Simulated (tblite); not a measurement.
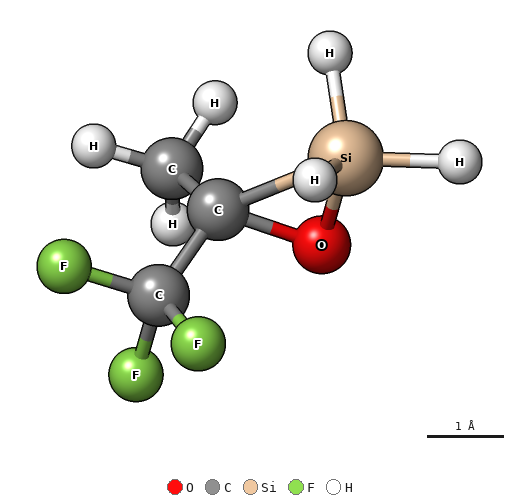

**Figure 1.** The structure as given in the input (ball-and-stick view, seen at a tilt). Bond lengths as drawn: C–C 1.47 to 1.52 Å, C–F 1.35 to 1.40 Å, C–H 1.09 to 1.10 Å, C–O 1.47 Å, C–Si 2.02 Å, H–Si 1.47 to 1.51 Å and O–Si 1.64 Å.

## C$_{3}$H$_{6}$F$_{3}$OSi (charge −1): frequency calculation

- system: C$_{3}$H$_{6}$F$_{3}$OSi, charge −1
- method: GFN2-xTB harmonic vibrations, gas phase (tblite 0.8.0)

**The input**
```
{"job": {"kind": "ir", "xc": "GFN2-xTB", "basis": "xTB"}, "charge": -1, "multiplicity": 1}
O      0.355693    -0.904009    -0.872239
C     -0.045810     0.463770    -0.516118
Si     1.604394    -0.518262     0.116073
C     -1.348370     0.399379     0.166298
F     -1.414270    -0.443860     1.213285
F     -1.723838     1.614600     0.672856
F     -2.475481     0.047987    -0.590359
H      2.533479     0.495143    -0.428658
H      2.465772    -1.763621     0.070297
H      1.313168    -0.415475     1.555796
C     -0.137689     1.325366    -1.761712
H      0.854130     1.398623    -2.205658
H     -0.818378     0.907197    -2.512438
H     -0.482505     2.325986    -1.496676
```

The first line tells a small driver script what to run in tblite; the rest is the geometry in Å.

Run as:
```bash
OMP_NUM_THREADS=1 python <driver script> task.json out
```

**Output**
```
mode    cm-1     km/mol
  1      52.2      1.07
  2     130.3      1.41
  3     170.3      6.27
  4     174.4      0.25
  5     206.8     24.86
  6     216.4     51.49
  7     293.3      5.13
  8     356.1      3.42
  9     392.5      1.07
 10     435.5     12.24
 11     500.3     11.03
 12     530.5     10.49
 13     603.5     38.77
 14     629.8     12.35
 15     664.0    166.11
 16     708.1    249.06
 17     740.5    194.13
 18     806.6    254.49
 19     831.4    205.23
 20     912.8    244.31
 21     951.4    239.54
 22     961.5    218.98
 23     996.0    295.92
 24    1077.5    108.20
 25    1088.5    130.43
 26    1130.1     44.31
 27    1221.9    117.91
 28    1388.8      2.82
 29    1491.8      1.35
 30    1512.5      0.32
 31    1788.1    784.00
 32    2073.4    527.37
 33    2134.8    420.12
 34    2897.8    106.35
 35    2985.4     68.68
 36    3006.3     53.05
ZPE 215.694  H(298)-E 243.142  G(298)-E 126.582 kJ/mol  S 390.94 J/(mol K)
```

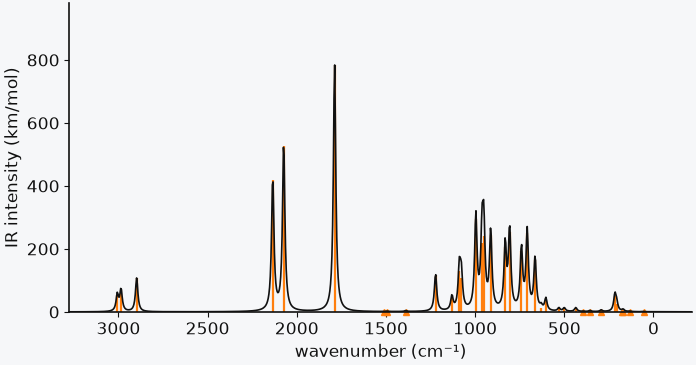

**Figure 2.** Harmonic infrared spectrum, unscaled: sticks (degenerate modes added up, dark ones marked on the axis) with a Lorentzian envelope of 16 cm⁻¹ full width, scaled to the tallest stick. 36 modes from 52 to 3006 cm⁻¹, none imaginary. The strongest line is at 1788 cm⁻¹ (784 km/mol).

**Key numbers**

- outcome: converged
- total energy: −808.6759 eV
- zero-point energy: 51.5520 kcal/mol
- hardware: 1 CPU thread, shared host
- peak memory: 0.39 GiB

The GFN2-xTB harmonic vibrations run behind this (14 atoms in its input) took 0.45 s (wall time) on one thread of Arm Neoverse V2. The machine was shared with other jobs.
